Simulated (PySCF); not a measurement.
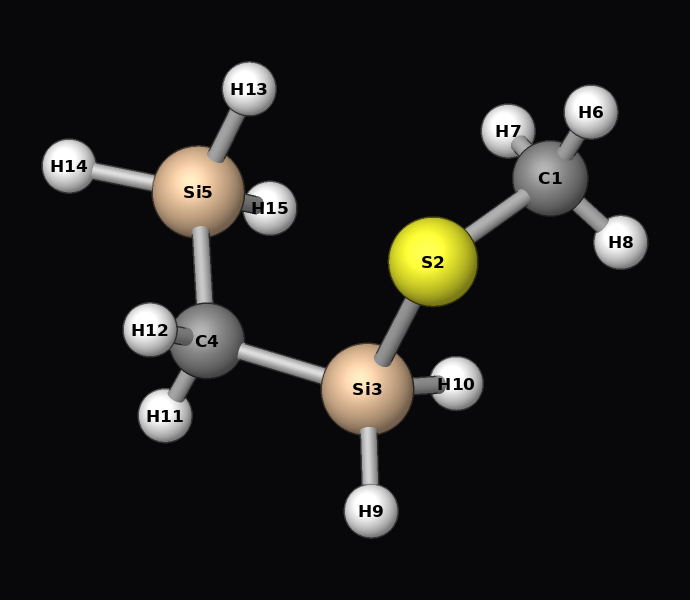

Geometry: an image of a reaction path computed with GFN2-xTB, not a minimum. Method: GIAO PBE0/pcSseg-1 NMR shielding, non-relativistic, gas phase (PySCF 2.14.0). Principal shieldings σ11 ≤ σ22 ≤ σ33, span Ω = σ33 − σ11, skew κ = 3(σiso − σ22)/Ω.

Give the shielding tensors of the S atoms.

| atom | σ11 | σ22 | σ33 | σiso | Ω | κ |
| --- | --- | --- | --- | --- | --- | --- |
| S2 | 626.2 | 671.9 | 846.9 | 715.0 | 220.7 | 0.59 |

Shieldings and span in ppm.

The PBE0/pcSseg-1 NMR shielding run behind this (15 atoms in its input) took 21 s (wall time) on one thread of Intel Xeon Platinum 8259CL, with a peak memory of 0.76 GiB. The host was shared, so the time is rough.
